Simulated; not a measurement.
# The band structure of PbTe

A single layer of PbTe with a square cell, 3.3 Å from its lowest to its highest nuclei, a = 4.652 Å and b = 4.648 Å in the plane. The bands below were computed with PBE (a plane-wave cutoff of 420 eV and 6 × 6 × 1 k-points). Dots are the computed points. Zero is the top of the valence band.

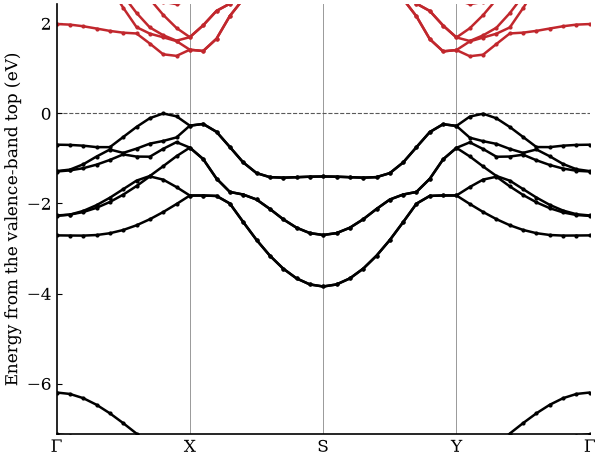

## Read from the plot

1. Where on the path is the highest filled state?
2. Where is the bottom of the conduction band?
3. Is the gap on this path direct, and how large is it?

## Answers

1. Between X and Γ (about 20 % of the way from X). Another maximum, between Y and Γ (about 20 % of the way from Y), lies only 5 meV lower.
2. Between Y and Γ (about 10 % of the way from Y). Another minimum, between X and Γ (about 10 % of the way from X), lies only 8 meV higher.
3. Indirect, 1.27 eV; the smallest vertical gap is 1.31 eV.

Gaps from PBE tend to fall short of measured ones, often by a third or more. Spin–orbit coupling is left out.

Cost of the run (SCF and bands, PBE, TePb, 4 atoms, k-mesh 6×6×1, cutoff 420 eV): 19 s of wall time on 1 × NVIDIA H100 80GB HBM3 (shared by up to 6 runs) with 2 threads of AMD EPYC 7R13 (Zen 3), shared host.
